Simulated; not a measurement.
# Calculations on O₃₁Mg₃₂

Part 1: Relaxation

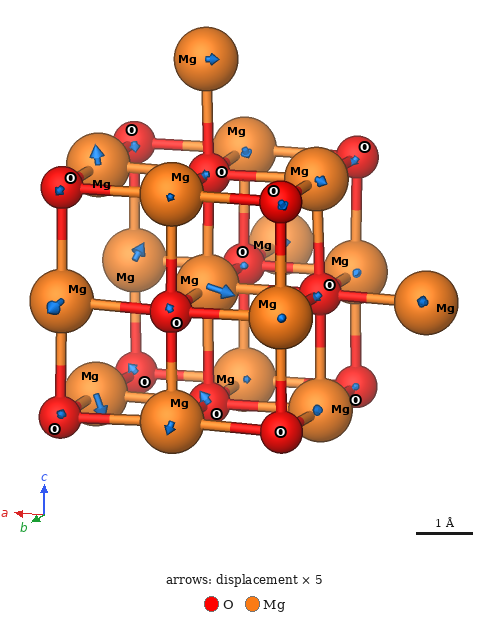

This is a relaxation of a defect cell of composition O₃₁Mg₃₂ (cell charge +1). The starting structure is drawn; blue arrows show the displacements, 5 times their true length.

The picture is a ball-and-stick view of the atoms within 4.2 Å of the atom that moves most (axes of the cell of the calculation), seen from a free direction.

These are results of DFT, PBEsol, PAW, plane waves, not measurements. Settings: plane-wave cutoff 420 eV; k-point mesh 1 × 1 × 1; mesh shifted by (0.25, 0.25, 0.25); collinear spin; atoms relaxed in a fixed cell; force threshold 0.03 eV/Å; at most 80 steps.

Which element moves most?

Magnesium: up to 0.12 Å, against 0.06 Å for oxygen.

Describe the change and its energy.

The largest move is that of a Mg atom, 0.12 Å roughly along [−3 0 −1]. Largest moves by element: Mg 0.12 Å, O 0.06 Å. The cell doesn't change. Some distances before and after: Mg–O 2.154 → 2.012 Å, Mg–O 2.180 → 2.090 Å, Mg–O 2.043 → 2.126 Å, Mg–O 2.027 → 2.108 Å. Bond angles that change, for instance: Mg–O–Mg 88.3° → 96.1°, Mg–O–Mg 89.9° → 96.2°, Mg–O–Mg 91.4° → 96.2°. The energy falls by 1.045 eV per cell of the calculation in 2 accepted moves (3 points after the start). Largest force component: 1.6 eV/Å at the start, 0.023 eV/Å at the end. 1 step only repeated the SCF at the same geometry.

Limits of the set-up: the periodic images lie only 8.4 Å apart, so the values are limited by the cell's size; the cell is charged, on a uniform background, and energies carry no finite-size correction.

Part 2: Relaxation

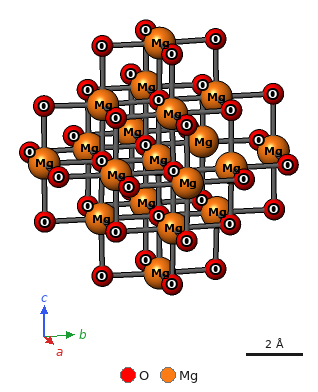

This is the input geometry for a relaxation of a defect cell of composition O₃₁Mg₃₂. Style: ball-and-stick. Shown: the atoms within 5.0 Å of the atom that moves most (axes of the cell of the calculation), slightly off an axis.

Computed with DFT, PBEsol, PAW, plane waves.

Set-up: plane-wave cutoff 420 eV; k-point mesh 1 × 1 × 1; mesh shifted by (0.25, 0.25, 0.25); collinear spin; atoms relaxed in a fixed cell; force threshold 0.03 eV/Å; at most 80 steps.

```xyz
63
Lattice="8.4288 0.0000 0.0000 0.0000 8.4288 0.0000 0.0000 0.0000 8.4288" Properties=species:S:1:pos:R:3 pbc="T T T"
O     2.0912    0.0163    8.4217
O     2.1098    8.4273    4.1994
O     2.0929    4.1736    0.0243
O     6.3257    8.4209    8.4000
O     6.2885    8.4132    4.1893
O     6.2780    4.1995    8.4033
O     6.2952    4.2062    4.2363
O     0.0346    2.1123    8.4249
O     0.0302    2.0998    4.2187
O     8.4188    6.3032    8.4052
O     0.0091    6.2888    4.1762
O     4.2103    2.0651    0.0404
O     4.2234    2.1133    4.1811
O     4.2007    6.2868    8.4251
O     4.1984    6.3229    4.1990
O     8.3957    8.4206    2.0884
O     8.4054    8.4137    6.3483
O     8.4182    4.1944    2.0735
O     8.4166    4.2069    6.3054
O     4.2249    0.0055    2.0854
O     4.2085    0.0058    6.2502
O     4.2022    4.2067    2.1247
O     4.2277    4.2406    6.3122
O     2.0798    2.1065    2.0876
O     2.1227    2.0997    6.3312
O     2.1104    6.3263    2.0972
O     2.0825    6.2981    6.3297
O     6.3279    2.0890    2.1065
O     6.3028    2.0921    6.3416
O     6.3278    6.3107    2.0966
O     6.3325    6.3381    6.3480
Mg    8.4246    0.0291    0.0048
Mg    0.0182    0.0191    4.2082
Mg    0.0416    4.2096    8.4233
Mg    0.0204    4.2011    4.2347
Mg    4.1922    0.0265    8.4110
Mg    4.2010    0.0003    4.1710
Mg    4.2835    4.1960    0.0010
Mg    4.2673    4.2320    4.2086
Mg    2.1443    2.1081    8.4254
Mg    2.1294    2.0574    4.1517
Mg    2.1023    6.3254    0.0341
Mg    2.0886    6.3039    4.2355
Mg    6.2970    2.1068    8.3939
Mg    6.3284    2.1186    4.2254
Mg    6.3333    6.3233    8.3994
Mg    6.3427    6.3043    4.2139
Mg    2.1383    8.3835    2.1091
Mg    2.1302    0.0197    6.2779
Mg    2.1393    4.2177    2.1072
Mg    2.0982    4.2035    6.3341
Mg    6.3013    8.4174    2.1194
Mg    6.3423    0.0279    6.3435
Mg    6.2843    4.2300    2.0975
Mg    6.3742    4.1926    6.3442
Mg    0.0231    2.1158    2.1030
Mg    0.0090    2.1280    6.3587
Mg    8.4157    6.2967    2.1496
Mg    8.4164    6.3143    6.3465
Mg    4.1880    2.1094    2.0928
Mg    4.2063    2.0552    6.3027
Mg    4.1887    6.3079    2.1124
Mg    4.2260    6.3673    6.3180
```

> Where does the relaxation end?

Over 2 accepted moves (3 points after the start) the energy falls by 0.564 eV per cell of the calculation. Largest force component: 0.89 eV/Å at the start, 0.016 eV/Å at the end. 1 step only repeated the SCF at the same geometry. The largest moves, 0.069 Å, are those of O21 and Mg41. Mg41 goes roughly along [−1 1 2]. By element the largest moves are Mg 0.069 Å, O 0.068 Å. The cell stays as it was. Among the contacts that change: O23–Mg61 2.186 → 2.108 Å, O7–Mg39 2.028 → 2.094 Å, O25–Mg41 2.180 → 2.114 Å, O7–Mg35 2.154 → 2.095 Å. Among the angles between lasting bonds that change: O1–Mg48–O2 176.5° → 180.0°, Mg40–O24–Mg41 176.6° → 179.9°, O16–Mg48–O24 87.5° → 90.0°. The program noted that the starting moments weren't kept. Cost: 7.5 s on 1 × NVIDIA H100 80GB HBM3 with 2 threads of AMD EPYC 7R13 Processor, peak memory 1.4 GiB.

After the run, drawn alike:

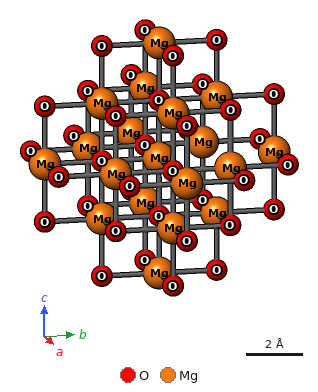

Limits of the set-up: the periodic images lie only 8.4 Å apart, so the values are limited by the cell's size.

Part 3: Defect

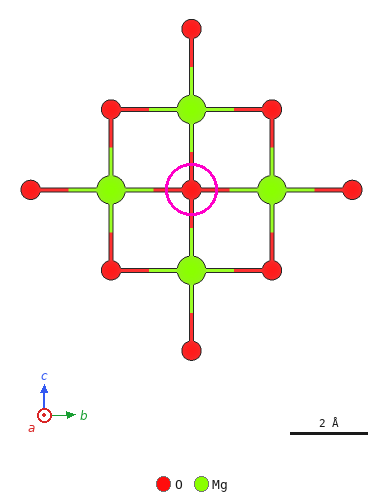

Perfect MgO. Style: ball-and-stick. Shown: the atoms within 4.6 Å of one point, in a slice 3.4 Å thick across the line of sight, along the a axis.

All numbers below come from DFT, PBEsol, PAW, plane waves. (plane-wave cutoff 420 eV; k-point mesh 1 × 1 × 1; mesh shifted by (0.25, 0.25, 0.25); collinear spin) Fermi-Dirac smearing of 0.01 eV. A uniform background neutralises the charged cell. The axes drawn are those of the host's conventional cell.

An oxygen atom is taken out (a vacancy) at the ringed place, in charge state +2. The supercell has 64 sites, and the atoms are relaxed at the host's cell.

**How do the neighbours respond?**

Around the empty O site the host had 6 Mg at 2.11 Å; after relaxation the nearest atoms are 6 Mg at 2.27 Å. Of the host's atoms, a magnesium atom moves furthest from its site, by 0.17 Å. The cell ends without a net magnetic moment.

The relaxed defect, seen from the same direction:

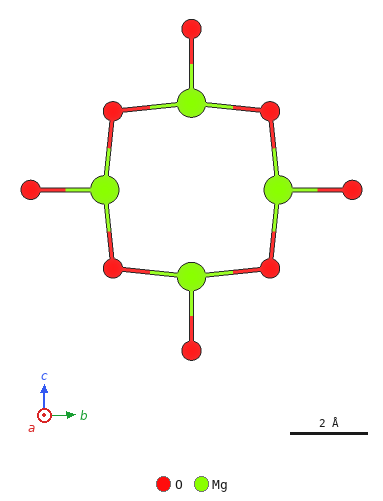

Limits of the set-up: the periodic images lie only 8.4 Å apart, so the values are limited by the cell's size; the cell is charged, on a uniform background, and energies carry no finite-size correction.

Part 4: Defect

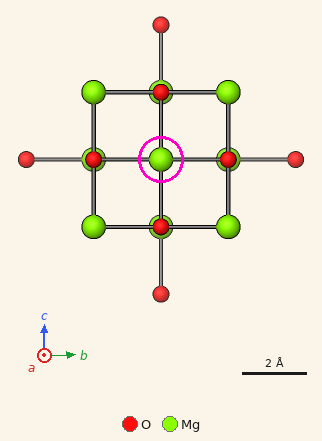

Perfect MgO. The picture is a ball-and-stick view of the atoms within 4.6 Å of one point, in a slice 5.0 Å thick across the line of sight, seen along the a axis.

These are results of an electronic-structure code, DFT, PBEsol, PAW, plane waves, not measurements. Set-up: plane-wave cutoff 420 eV; k-point mesh 1 × 1 × 1; mesh shifted by (0.25, 0.25, 0.25); collinear spin. Fermi-Dirac smearing of 0.01 eV. The axes drawn are those of the host's conventional cell.

An oxygen atom is taken out (a vacancy) at the ringed place, in charge state 0. The supercell has 64 sites, and the atoms are relaxed at the host's cell.

How do the neighbours respond?

Answer. Around the empty O site the host had 6 Mg at 2.11 Å; after relaxation the nearest atoms are 6 Mg at 2.12 Å. Of the host's atoms, a magnesium atom moves furthest from its site, by 0.01 Å. The cell ends without a net magnetic moment.

The relaxed defect, seen from the same direction:

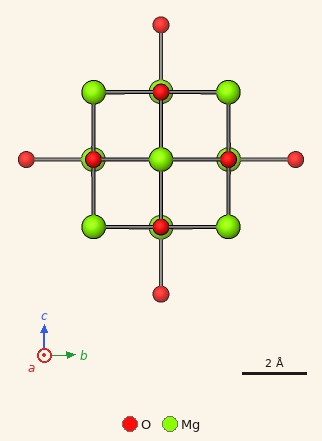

Limits of the set-up: the periodic images lie only 8.4 Å apart, so the values are limited by the cell's size.
